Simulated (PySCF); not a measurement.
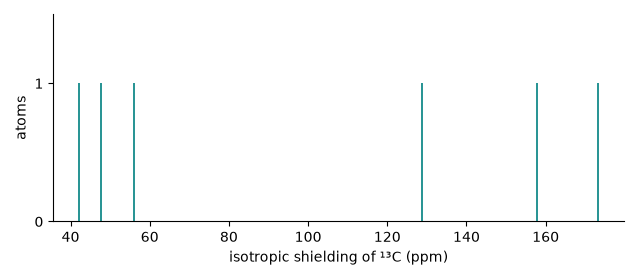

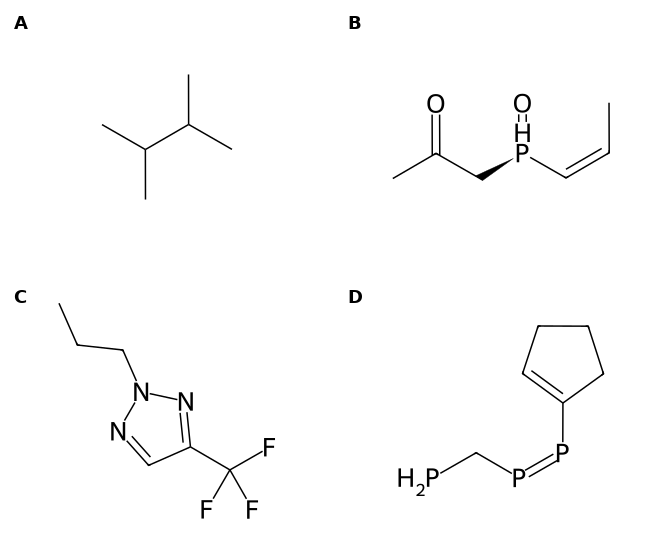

The sticks are computed shieldings of one of the molecules, for one fixed geometry (GFN2-xTB) with near-equal lines merged to their mean. Low shielding means a high chemical shift. Method: GIAO PBE0/pcSseg-1 NMR shielding, non-relativistic, gas phase (PySCF 2.14.0).

Question: Match the spectrum to a structure.

Answer: C, `CCCn1ncc(C(F)(F)F)n1`. Its 6 C atoms give lines at 42.2, 47.8, 55.9, 128.7, 157.7, 173.1 ppm.

The geometry is semi-empirical. Around P such bond lengths and angles can be off by a tenth of an ångström or more and by several degrees, and values that hang on the shape move with them.

Time and hardware: 4 timed runs behind this (PBE0/pcSseg-1 NMR shielding; inputs of 20 atoms) needed 64 s to 2.7 min of wall time each, on one thread (processor not recorded).
